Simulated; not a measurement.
Run report: SnO2, geometry relaxation (part 1 of 2)

SnO2 (slab, 6 atoms in the cell), computed with DFT PBE+D3(BJ), scalar-relativistic, plane waves, PAW.

The run did not end well. The input holds or restrains some coordinates. Forces given for the steps count only the free coordinates. It belongs to a series of runs on one base structure; here: bilayer, upper layer shifted by (0.5, 0). Figures and captions count atoms from 1; the log counts them from 0 in places.

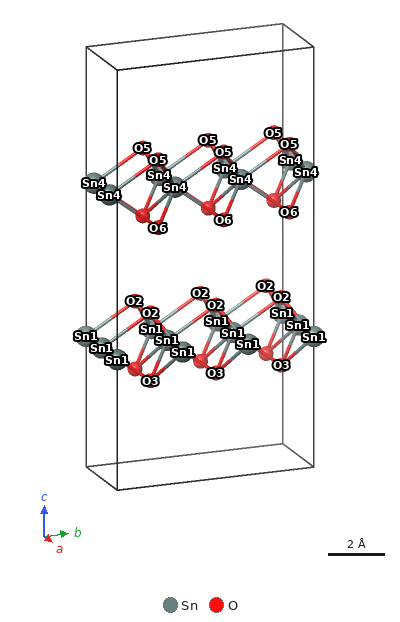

**Figure 1.** The structure as given in the input (ball-and-stick view of the 2 × 3 repeat of the cell, with the vacuum cut short, seen slightly off an axis; atoms are numbered from 1 in the order of the input). An atom can appear more than once, as a periodic image. Near neighbours in the periodic cell (some may lie outside the picture): Sn has 6 O at 2.17 Å; O has 3 Sn at 2.17 Å.

The input
```yaml
crystal:
  lattice:
    - [3.0903697235, 0.0, 0.0]
    - [-1.5451848618, 2.6763386877, 0.0]
    - [0.0, 0.0, 42.4438987264]
  atoms:
    - { symbol: Sn, position: [0.0, 0.0, 0.4321342424] }
    - { symbol: O, position: [0.3333333333, 0.6666666667, 0.4611251546] }
    - { symbol: O, position: [0.3333333333, 0.6666666667, 0.4031433303] }
    - { symbol: Sn, position: [0.5, 0.0, 0.5678657576] }
    - { symbol: O, position: [0.8333333333, 0.6666666667, 0.5968566697] }
    - { symbol: O, position: [0.8333333333, 0.6666666667, 0.5388748454] }
  periodic: [true, true, false]
basis:
  ecutwfc: 420
kpoints:
  mp_grid: { grid: [12, 12, 1] }
  band_path:
    path:
      - [0, 0, 0]
      - [0.5, 0, 0]
      - [0.3333333333333, 0.3333333333333, 0]
      - [0, 0, 0]
    npoints: 8
hamiltonian:
  xc: pbe
  dispersion: d3bj
scf:
  occupations: { method: gaussian, width: 0.02 }
output:
  forces: true
  stress: true
  eigenvalues: true
relax:
  adjacent_minimum: "off"
  f_tol: 0.01
  max_steps: 50
  constraints: [{ sites: [0, 3], fix: xy }]
```

Launched with:
```bash
dft run input.yaml --threads 1 --pin off --max-ram 2560MiB --backend cpu --events-out ev --progress --plain --runs-dir out
```

Log
```
Warning: output.stress: scf.convergence.dr2_threshold = 1e-7 eV (the SCF's general default) is looser than the 6e-10 eV advised for a printed stress (1e-10 eV for each atom of the cell: 6). What an SCF threshold leaves in a stress goes as its square root, and in the free energy as the threshold itself, and one threshold admits the most on a small cell: of the crystals measured, under no hybrid functional and no lock of the moments, on runs that ended without the residual-converged pass, on stresses that held no estimate of that error, the worst erred by over 100 MPa in a component at 1e-7 eV an atom and by under 5 at 1e-10. Every solve of this run answers to scf.convergence.dr2_threshold, and the tensor of one is reported: a single SCF on the reported geometry and on this run's grids (its basis.xc_grid and basis.ecutrho_ratio typed), with scf.convergence.dr2_threshold at 6e-10 eV or tighter, prints it and tightens no other solve. Else set scf.convergence.dr2_threshold to 6e-10 eV or tighter. The threshold is an SCF's pass mark: one that does not reach it within its budget of iterations ends unconverged, or closes short of it on a stop that the run arms, and scf.convergence.dr2_threshold's page says what that costs each kind of run
Engine: dft, x86_64-unknown-linux-gnu
Pseudopotentials: kind: paw
Pseudopotential: Sn, paw, valence charge 14, recommended cutoff 420 eV (normal), Sn.paw
Pseudopotential: O, paw, valence charge 6, recommended cutoff 420 eV (normal), O.paw
Functional definition: PBE
  parameter kappa = 0.804
  parameter beta = 0.06672455060314922
  exchange = pbe_x(kappa = kappa, mu = beta*pi^2/3)
  correlation = pbe_c(beta = beta)
Crystal: 6 atoms, lattice volume = 351.048 Å³
Basis set: ecut = 420 eV, 6813 PW (Γ), exchange–correlation on 48×48×576 points (8 copies of the dense FFT grid, shifted against one another)
Bands: 32, of which v1, the nominal top of the filled ones, is band 26 counted from 1 (25 counted from 0)
Symmetry: 4 space group operations
Space group: Aem2 (ITA 39), of the structure as read, at distance tolerance 7.1e-5 Å
k-points: 43 of 144 (time reversal used)
Non-local potential: Sn, projectors of the file, l = 0: 2, l = 1: 2, l = 2: 2, l = 3: 2
Non-local potential: O, projectors of the file, l = 0: 2, l = 1: 2, l = 2: 1
PAW form: soft (Blöchl's): semilocal exchange-correlation on the pseudo side does not see the compensation charge
PAW one-centre angular grid: Sn, 590 points (default); XC on 64 Gauss nodes
PAW one-centre angular grid: O, 110 points (default); XC on 64 Gauss nodes
Initial density: superposition of atomic densities (neutral atoms: chi_scale 0, normalization atom), corrected by the library's trained network
Initial wavefunctions: pseudopotential atomic-orbital guess
Functional: x = pbe(κ = 0.804, μ = 0.2195149727645171), c = pbe(β = 0.06672455060314922)
SCF iter   1: F=—  HF=-14314.970785 eV  |F-HF|=—  |Δ(HF+E_count)|=         —  Δρ=2.54e-3  dr2=1.63e-2  ethr=1.77e-3  ⟨swp⟩=16.8  Hψ=11316  notcnv=0
preconditioner: auto → Resta (q_TF=auto, 1.985 Å⁻¹)  ε∞=1.6  [insulator: Δε(μ)=0.555 eV  Ē_g=17.803 eV  σ=0.020 eV  W_gap=1.00  n_scr=26 (ndim 8)  ℏωp=14.3 eV  f_vac=0.750  D(μ)=0.00/eV (n_scr^D=0)  ε∞_Penn≈1.6  vacuum switching on, ρ_ref=2.3e-2 e/Å³]
SCF iter   2: F=—  HF=-14314.969813 eV  |F-HF|=—  |Δ(HF+E_count)|=   9.72e-4  Δρ=1.74e-3  dr2=1.10e-2  ethr=3.13e-5  ⟨swp⟩=4.6  Hψ=4464  notcnv=0  defer=83
SCF iter   3: F=—  HF=-14314.969853 eV  |F-HF|=—  |Δ(HF+E_count)|=   3.94e-5  Δρ=1.48e-3  dr2=1.29e-2  ethr=2.12e-5  ⟨swp⟩=3.7  Hψ=2559  notcnv=0  defer=83
SCF iter   4: F=—  HF=-14314.968561 eV  |F-HF|=—  |Δ(HF+E_count)|=   1.29e-3  Δρ=4.35e-4  dr2=3.95e-4  ethr=2.12e-5  ⟨swp⟩=2.7  Hψ=1797  notcnv=0  defer=83
SCF iter   5: F=—  HF=-14314.968720 eV  |F-HF|=—  |Δ(HF+E_count)|=   1.59e-4  Δρ=1.40e-4  dr2=6.57e-5  ethr=7.60e-7  ⟨swp⟩=4.1  Hψ=3363  notcnv=0  defer=83
SCF iter   6: F=—  HF=-14314.968729 eV  |F-HF|=—  |Δ(HF+E_count)|=   9.54e-6  Δρ=5.80e-5  dr2=1.06e-5  ethr=1.26e-7  ⟨swp⟩=3.7  Hψ=3243  notcnv=0  defer=83
iter 7 did not close the SCF: its close was put off until two iterations running show no level that it waits for move by more than its bar (scf_convergence_deferred on its scf_iter line)
SCF iter   7: F=-14314.968730 eV  HF=-14314.968730 eV  |F-HF|=5.88e-7  |Δ(HF+E_count)|=   1.27e-6  Δρ=2.13e-5  dr2=1.46e-6  ethr=4.81e-9  ⟨swp⟩=22.0  Hψ=9890  notcnv=0
iter 8 did not close the SCF: its close was put off until two iterations running show no level that it waits for move by more than its bar (scf_convergence_deferred on its scf_iter line)
SCF iter   8: F=-14314.968731 eV  HF=-14314.968731 eV  |F-HF|=5.54e-8  |Δ(HF+E_count)|=   3.66e-7  Δρ=5.79e-6  dr2=8.21e-8  ethr=2.80e-9  ⟨swp⟩=9.0  Hψ=6781  notcnv=0
iter 9 did not close the SCF: its close was put off until two iterations running show no level that it waits for move by more than its bar (scf_convergence_deferred on its scf_iter line)
SCF iter   9: F=-14314.968731 eV  HF=-14314.968731 eV  |F-HF|=7.42e-10  |Δ(HF+E_count)|=   7.24e-9  Δρ=1.54e-6  dr2=5.84e-9  ethr=1.58e-10  ⟨swp⟩=3.9  Hψ=5381  notcnv=0
SCF iter  10: F=-14314.968731 eV  HF=-14314.968731 eV  |F-HF|=8.73e-11  |Δ(HF+E_count)|=   2.74e-9  Δρ=1.91e-7  dr2=7.97e-11  ethr=1.12e-11  ⟨swp⟩=2.5  Hψ=5221  notcnv=0
SCF 1 converged in 10 iterations: F = -14314.968731 eV  dr2 = 7.97e-11
  greatest PAW one-centre occupation: 0.994 electrons in one spin orbital (limit 2), on the Sn atom at site 0 (counted from 0), in its partial waves of l = 2
relax step   1: F+E_penalty+E_count = -14314.96873077 eV  Δ(F+E_penalty+E_count) = +0.000e0 eV  max|allowed force component| = 4.615e-2 eV/Å  Δτ_max = 0.0000 Å  (10 SCF iters, dr2 threshold 2.50e-6 eV, accepted)
Initial density: handed on by an earlier stage of this run
Initial wavefunctions: those handed on with the density
iter 1 solved again at ethr=1.00e-3 eV; its pass at ethr=3.10e-3 eV (dr2=5.20e-1 eV) is discarded
SCF iter   1: F=—  HF=-14315.108290 eV  |F-HF|=—  |Δ(HF+E_count)|=         —  Δρ=1.80e-2  dr2=5.19e-1  ethr=1.00e-3  ⟨swp⟩=1.7  Hψ=8680  notcnv=0  defer=57
preconditioner: auto → Resta (q_TF=auto, 1.985 Å⁻¹)  ε∞=1.6  [insulator: Δε(μ)=0.524 eV  Ē_g=17.869 eV  σ=0.020 eV  W_gap=1.00  n_scr=26 (ndim 8)  ℏωp=14.3 eV  f_vac=0.752  D(μ)=0.00/eV (n_scr^D=0)  ε∞_Penn≈1.6  vacuum switching on, ρ_ref=2.3e-2 e/Å³]
SCF iter   2: F=—  HF=-14315.077574 eV  |F-HF|=—  |Δ(HF+E_count)|=   3.07e-2  Δρ=1.37e-2  dr2=7.57e-1  ethr=9.98e-4  ⟨swp⟩=3.9  Hψ=2437  notcnv=0  defer=57
SCF iter   3: F=—  HF=-14315.088563 eV  |F-HF|=—  |Δ(HF+E_count)|=   1.10e-2  Δρ=1.15e-2  dr2=8.15e-1  ethr=9.98e-4  ⟨swp⟩=4.6  Hψ=2878  notcnv=0  defer=57
SCF iter   4: F=—  HF=-14314.996453 eV  |F-HF|=—  |Δ(HF+E_count)|=   9.21e-2  Δρ=1.36e-3  dr2=3.97e-3  ethr=9.98e-4  ⟨swp⟩=3.1  Hψ=2313  notcnv=0  defer=66
SCF iter   5: F=—  HF=-14314.995689 eV  |F-HF|=—  |Δ(HF+E_count)|=   7.63e-4  Δρ=5.62e-4  dr2=5.37e-4  ethr=7.63e-6  ⟨swp⟩=4.5  Hψ=4284  notcnv=0  defer=83
SCF iter   6: F=—  HF=-14314.995685 eV  |F-HF|=—  |Δ(HF+E_count)|=   4.69e-6  Δρ=1.40e-4  dr2=4.06e-5  ethr=1.03e-6  ⟨swp⟩=3.2  Hψ=3014  notcnv=0  defer=83
SCF iter   7: F=—  HF=-14314.995793 eV  |F-HF|=—  |Δ(HF+E_count)|=   1.08e-4  Δρ=5.49e-5  dr2=6.11e-6  ethr=7.81e-8  ⟨swp⟩=3.5  Hψ=3313  notcnv=0  defer=83
SCF iter   8: F=—  HF=-14314.995794 eV  |F-HF|=—  |Δ(HF+E_count)|=   1.12e-6  Δρ=1.29e-5  dr2=4.15e-7  ethr=1.18e-8  ⟨swp⟩=3.4  Hψ=3122  notcnv=0  defer=83
iter 9 did not close the SCF: its close was put off until two iterations running show no level that it waits for move by more than its bar (scf_convergence_deferred on its scf_iter line)
SCF iter   9: F=-14314.995794 eV  HF=-14314.995794 eV  |F-HF|=5.45e-9  |Δ(HF+E_count)|=   8.34e-8  Δρ=2.10e-6  dr2=7.32e-9  ethr=2.56e-10  ⟨swp⟩=22.6  Hψ=9959  notcnv=0
iter 10 did not close the SCF: its close was put off until two iterations running show no level that it waits for move by more than its bar (scf_convergence_deferred on its scf_iter line)
SCF iter  10: F=-14314.995794 eV  HF=-14314.995794 eV  |F-HF|=6.51e-10  |Δ(HF+E_count)|=   7.36e-9  Δρ=4.66e-7  dr2=3.98e-10  ethr=1.41e-11  ⟨swp⟩=3.4  Hψ=5150  notcnv=0
SCF iter  11: F=-14314.995794 eV  HF=-14314.995794 eV  |F-HF|=2.49e-10  |Δ(HF+E_count)|=  6.66e-10  Δρ=8.24e-8  dr2=1.48e-11  ethr=1.00e-12  ⟨swp⟩=1.7  Hψ=4899  notcnv=0
SCF 2 converged in 11 iterations: F = -14314.995794 eV  dr2 = 1.48e-11
relax step   2: F+E_penalty+E_count = -14314.99579399 eV  Δ(F+E_penalty+E_count) = -2.706e-2 eV  max|allowed force component| = 3.347e-2 eV/Å  Δτ_max = 0.1918 Å  (11 SCF iters, dr2 threshold 1.33e-7 eV, accepted)
[... from here on the SCF iterations and repeated set-up lines of each step are left out, up to the last step ...]
SCF 3 converged in 11 iterations: F = -14315.007645 eV  dr2 = 5.57e-11
relax step   3: F+E_penalty+E_count = -14315.00764543 eV  Δ(F+E_penalty+E_count) = -1.185e-2 eV  max|allowed force component| = 2.294e-2 eV/Å  Δτ_max = 0.1920 Å  (11 SCF iters, accepted)
SCF 4 converged in 11 iterations: F = -14315.004866 eV  dr2 = 1.31e-10
relax step   4: F+E_penalty+E_count = -14315.00486566 eV  Δ(F+E_penalty+E_count) = +2.780e-3 eV  max|allowed force component| = 2.359e-1 eV/Å  Δτ_max = 0.0460 Å  (11 SCF iters, dr2 threshold 2.47e-7 eV, rejected (line search))
SCF 5 converged in 8 iterations: F = -14315.008361 eV  dr2 = 8.98e-9
relax step   5: F+E_penalty+E_count = -14315.00836116 eV  Δ(F+E_penalty+E_count) = -7.157e-4 eV  max|allowed force component| = 8.154e-3 eV/Å  Δτ_max = 0.0224 Å  (8 SCF iters, accepted)
SCF 6 converged in 7 iterations: F = -14315.008503 eV  dr2 = 6.73e-8
relax step   6: F+E_penalty+E_count = -14315.00850298 eV  Δ(F+E_penalty+E_count) = -1.418e-4 eV  max|allowed force component| = 1.029e-2 eV/Å  Δτ_max = 0.0103 Å  (7 SCF iters, accepted)
SCF 7 converged in 7 iterations: F = -14315.008787 eV  dr2 = 6.45e-8
relax step   7: F+E_penalty+E_count = -14315.00878739 eV  Δ(F+E_penalty+E_count) = -2.844e-4 eV  max|allowed force component| = 1.663e-2 eV/Å  Δτ_max = 0.0099 Å  (7 SCF iters, accepted)
SCF 8 converged in 6 iterations: F = -14315.008954 eV  dr2 = 1.38e-7
relax step   8: F+E_penalty+E_count = -14315.00895396 eV  Δ(F+E_penalty+E_count) = -1.666e-4 eV  max|allowed force component| = 3.293e-2 eV/Å  Δτ_max = 0.0084 Å  (6 SCF iters, dr2 threshold 2.77e-7 eV, accepted)
SCF 9 converged in 8 iterations: F = -14315.009965 eV  dr2 = 7.33e-8
relax step   9: F+E_penalty+E_count = -14315.00996475 eV  Δ(F+E_penalty+E_count) = -1.011e-3 eV  max|allowed force component| = 7.043e-2 eV/Å  Δτ_max = 0.0370 Å  (8 SCF iters, dr2 threshold 1.08e-6 eV, accepted)
SCF 10 converged in 8 iterations: F = -14314.969402 eV  dr2 = 1.00e-7
relax step  10: F+E_penalty+E_count = -14314.96940235 eV  Δ(F+E_penalty+E_count) = +4.056e-2 eV  max|allowed force component| = 5.558e-1 eV/Å  Δτ_max = 0.1954 Å  (8 SCF iters, dr2 threshold 4.96e-6 eV, rejected (line search))
SCF 11 converged in 9 iterations: F = -14315.015477 eV  dr2 = 1.68e-8
relax step  11: F+E_penalty+E_count = -14315.01547667 eV  Δ(F+E_penalty+E_count) = -5.512e-3 eV  max|allowed force component| = 2.768e-2 eV/Å  Δτ_max = 0.0977 Å  (9 SCF iters, accepted)
SCF 12 converged in 8 iterations: F = -14315.020799 eV  dr2 = 2.21e-8
relax step  12: F+E_penalty+E_count = -14315.02079898 eV  Δ(F+E_penalty+E_count) = -5.322e-3 eV  max|allowed force component| = 7.410e-2 eV/Å  Δτ_max = 0.1000 Å  (8 SCF iters, dr2 threshold 1.18e-7 eV, accepted)
SCF 13 converged in 7 iterations: F = -14315.034795 eV  dr2 = 3.79e-7
relax step  13: F+E_penalty+E_count = -14315.03479541 eV  Δ(F+E_penalty+E_count) = -1.400e-2 eV  max|allowed force component| = 1.075e-1 eV/Å  Δτ_max = 0.1107 Å  (7 SCF iters, dr2 threshold 8.48e-7 eV, accepted)
SCF 14 converged in 6 iterations: F = -14315.066204 eV  dr2 = 5.37e-6
relax step  14: F+E_penalty+E_count = -14315.06620408 eV  Δ(F+E_penalty+E_count) = -3.141e-2 eV  max|allowed force component| = 2.100e-1 eV/Å  Δτ_max = 0.1206 Å  (6 SCF iters, dr2 threshold 1.16e-5 eV, accepted)
SCF 15 converged in 7 iterations: F = -14315.055699 eV  dr2 = 3.29e-6
relax step  15: F+E_penalty+E_count = -14315.05569918 eV  Δ(F+E_penalty+E_count) = +1.050e-2 eV  max|allowed force component| = 1.122e0 eV/Å  Δτ_max = 0.1950 Å  (7 SCF iters, dr2 threshold 4.41e-5 eV, rejected (line search))
SCF 16 converged in 9 iterations: F = -14315.109644 eV  dr2 = 9.62e-9
relax step  16: F+E_penalty+E_count = -14315.10964425 eV  Δ(F+E_penalty+E_count) = -4.344e-2 eV  max|allowed force component| = 3.071e-1 eV/Å  Δτ_max = 0.0950 Å  (9 SCF iters, accepted)
SCF 17 converged in 6 iterations: F = -14315.181174 eV  dr2 = 2.19e-6
relax step  17: F+E_penalty+E_count = -14315.18117446 eV  Δ(F+E_penalty+E_count) = -7.153e-2 eV  max|allowed force component| = 4.387e-1 eV/Å  Δτ_max = 0.0975 Å  (6 SCF iters, dr2 threshold 9.43e-5 eV, accepted)
SCF 18 converged in 6 iterations: F = -14315.331162 eV  dr2 = 3.00e-6
relax step  18: F+E_penalty+E_count = -14315.33116209 eV  Δ(F+E_penalty+E_count) = -1.500e-1 eV  max|allowed force component| = 6.345e-1 eV/Å  Δτ_max = 0.1463 Å  (6 SCF iters, dr2 threshold 1.00e-4 eV, accepted)
SCF 19 converged in 6 iterations: F = -14315.628346 eV  dr2 = 6.98e-6
relax step  19: F+E_penalty+E_count = -14315.62834559 eV  Δ(F+E_penalty+E_count) = -2.972e-1 eV  max|allowed force component| = 8.783e-1 eV/Å  Δτ_max = 0.1950 Å  (6 SCF iters, dr2 threshold 1.00e-4 eV, accepted)
SCF 20 converged in 6 iterations: F = -14316.040011 eV  dr2 = 5.84e-6
relax step  20: F+E_penalty+E_count = -14316.04001064 eV  Δ(F+E_penalty+E_count) = -4.117e-1 eV  max|allowed force component| = 1.064e0 eV/Å  Δτ_max = 0.1948 Å  (6 SCF iters, dr2 threshold 1.00e-4 eV, accepted)
SCF 21 converged in 6 iterations: F = -14316.630594 eV  dr2 = 6.92e-6
relax step  21: F+E_penalty+E_count = -14316.63059360 eV  Δ(F+E_penalty+E_count) = -5.906e-1 eV  max|allowed force component| = 1.210e0 eV/Å  Δτ_max = 0.1951 Å  (6 SCF iters, dr2 threshold 1.00e-4 eV, accepted)
SCF 22 converged in 6 iterations: F = -14317.244788 eV  dr2 = 7.15e-6
relax step  22: F+E_penalty+E_count = -14317.24478824 eV  Δ(F+E_penalty+E_count) = -6.142e-1 eV  max|allowed force component| = 1.089e0 eV/Å  Δτ_max = 0.1920 Å  (6 SCF iters, dr2 threshold 1.00e-4 eV, accepted)
SCF 23 converged in 6 iterations: F = -14317.561731 eV  dr2 = 1.58e-5
relax step  23: F+E_penalty+E_count = -14317.56173093 eV  Δ(F+E_penalty+E_count) = -3.169e-1 eV  max|allowed force component| = 7.645e-1 eV/Å  Δτ_max = 0.1951 Å  (6 SCF iters, dr2 threshold 1.00e-4 eV, accepted)
SCF 24 converged in 6 iterations: F = -14317.599401 eV  dr2 = 2.25e-6
relax step  24: F+E_penalty+E_count = -14317.59940058 eV  Δ(F+E_penalty+E_count) = -3.767e-2 eV  max|allowed force component| = 9.710e-2 eV/Å  Δτ_max = 0.0734 Å  (6 SCF iters, dr2 threshold 1.00e-4 eV, accepted)
SCF iter   1: F=—  HF=-14317.604456 eV  |F-HF|=—  |Δ(HF+E_count)|=         —  Δρ=2.69e-3  dr2=1.16e-2  ethr=3.29e-4  ⟨swp⟩=5.5  Hψ=4343  notcnv=0  defer=85
preconditioner: auto → Resta (q_TF=auto, 1.985 Å⁻¹)  ε∞=1.6  [insulator: Δε(μ)=2.951 eV  Ē_g=19.148 eV  σ=0.020 eV  W_gap=1.00  n_scr=26 (ndim 8)  ℏωp=14.3 eV  f_vac=0.770  D(μ)=0.00/eV (n_scr^D=0)  ε∞_Penn≈1.6  vacuum switching on, ρ_ref=2.7e-2 e/Å³]
SCF iter   2: F=—  HF=-14317.601882 eV  |F-HF|=—  |Δ(HF+E_count)|=   2.57e-3  Δρ=1.52e-3  dr2=4.39e-3  ethr=2.22e-5  ⟨swp⟩=3.7  Hψ=3481  notcnv=0  defer=85
SCF iter   3: F=—  HF=-14317.602178 eV  |F-HF|=—  |Δ(HF+E_count)|=   2.95e-4  Δρ=1.10e-3  dr2=6.30e-3  ethr=8.44e-6  ⟨swp⟩=4.6  Hψ=3770  notcnv=0  defer=85
SCF iter   4: F=—  HF=-14317.601140 eV  |F-HF|=—  |Δ(HF+E_count)|=   1.04e-3  Δρ=1.91e-4  dr2=5.71e-5  ethr=8.44e-6  ⟨swp⟩=3.2  Hψ=2089  notcnv=0  defer=85
SCF iter   5: F=—  HF=-14317.601258 eV  |F-HF|=—  |Δ(HF+E_count)|=   1.18e-4  Δρ=5.78e-5  dr2=1.26e-5  ethr=1.10e-7  ⟨swp⟩=3.9  Hψ=3571  notcnv=0  defer=85
SCF iter   6: F=-14317.601257 eV  HF=-14317.601257 eV  |F-HF|=4.25e-8  |Δ(HF+E_count)|=   1.54e-6  Δρ=1.57e-5  dr2=5.47e-7  ethr=1.13e-9  ⟨swp⟩=21.7  Hψ=11745  notcnv=0
SCF 25 converged in 6 iterations: F = -14317.601257 eV  dr2 = 5.47e-7
relax step  25: F+E_penalty+E_count = -14317.60125676 eV  Δ(F+E_penalty+E_count) = -1.856e-3 eV  max|allowed force component| = 2.491e-2 eV/Å  Δτ_max = 0.0279 Å  (6 SCF iters, dr2 threshold 5.89e-7 eV, accepted)
SCF iter   1: F=—  HF=-14317.603334 eV  |F-HF|=—  |Δ(HF+E_count)|=         —  Δρ=1.92e-3  dr2=5.88e-3  ethr=1.13e-4  ⟨swp⟩=4.9  Hψ=4491  notcnv=0  defer=85
preconditioner: auto → Resta (q_TF=auto, 1.985 Å⁻¹)  ε∞=1.6  [insulator: Δε(μ)=2.958 eV  Ē_g=19.136 eV  σ=0.020 eV  W_gap=1.00  n_scr=26 (ndim 8)  ℏωp=14.3 eV  f_vac=0.768  D(μ)=0.00/eV (n_scr^D=0)  ε∞_Penn≈1.6  vacuum switching on, ρ_ref=2.7e-2 e/Å³]
SCF iter   2: F=—  HF=-14317.601865 eV  |F-HF|=—  |Δ(HF+E_count)|=   1.47e-3  Δρ=1.01e-3  dr2=1.84e-3  ethr=1.13e-5  ⟨swp⟩=3.5  Hψ=3485  notcnv=0  defer=85
SCF iter   3: F=—  HF=-14317.601928 eV  |F-HF|=—  |Δ(HF+E_count)|=   6.34e-5  Δρ=6.77e-4  dr2=2.25e-3  ethr=3.54e-6  ⟨swp⟩=4.0  Hψ=3530  notcnv=0  defer=85
SCF iter   4: F=—  HF=-14317.601566 eV  |F-HF|=—  |Δ(HF+E_count)|=   3.62e-4  Δρ=1.63e-4  dr2=6.29e-5  ethr=3.54e-6  ⟨swp⟩=2.9  Hψ=1929  notcnv=0  defer=85
SCF iter   5: F=—  HF=-14317.601673 eV  |F-HF|=—  |Δ(HF+E_count)|=   1.06e-4  Δρ=4.46e-5  dr2=7.21e-6  ethr=1.21e-7  ⟨swp⟩=4.0  Hψ=3323  notcnv=0  defer=85
```

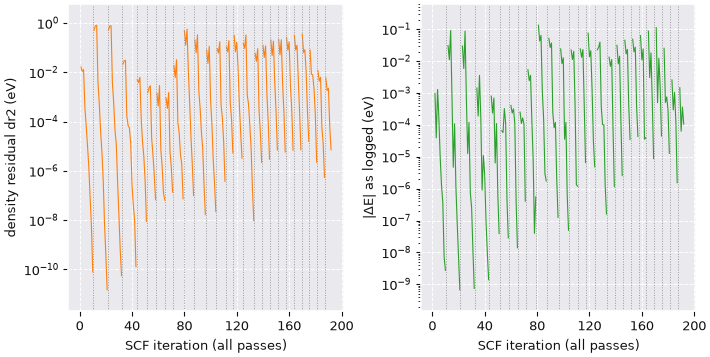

**Figure 2.** Convergence of the self-consistent field: density residual dr2 and size of the energy change against the SCF iteration. Dotted lines part the SCF passes that the log prints in full.

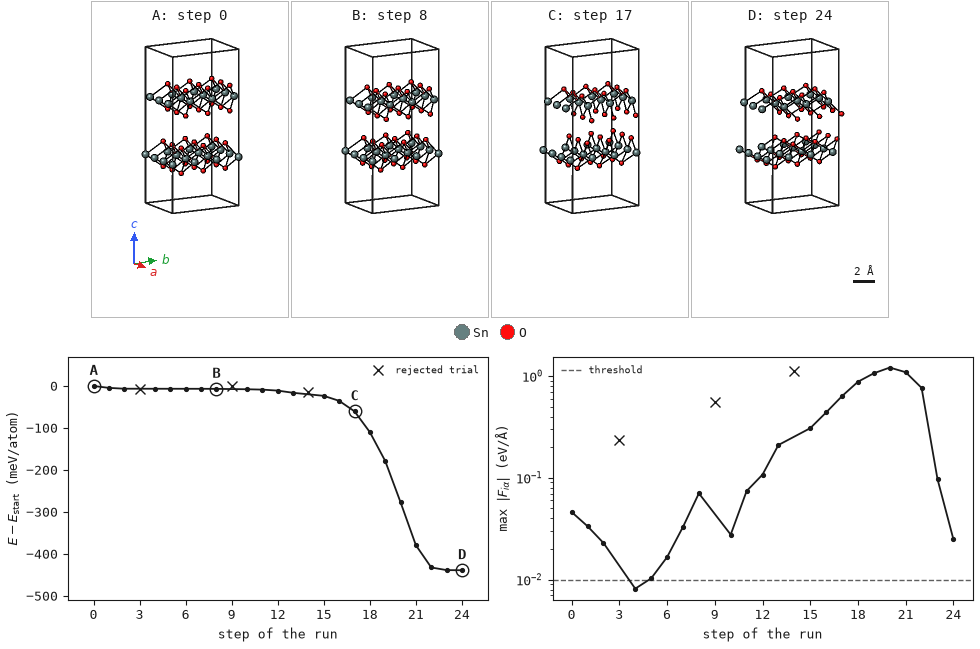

**Figure 3.** Frames of the restrained relaxation (ball-and-stick view of the 3 × 3 repeat of the cell, with the vacuum cut short, seen slightly off an axis) above the curves, on which the letters mark them (the first geometry is step 0 here and step 1 in the log).

Timing: the PBE+D3(BJ) relaxation behind this (6 atoms in its input) was stopped at its time limit after 30 min of wall time on one thread of Intel Xeon at 2.7 GHz, with a peak memory of 0.76 GiB. The host was shared, and the program was a development build.
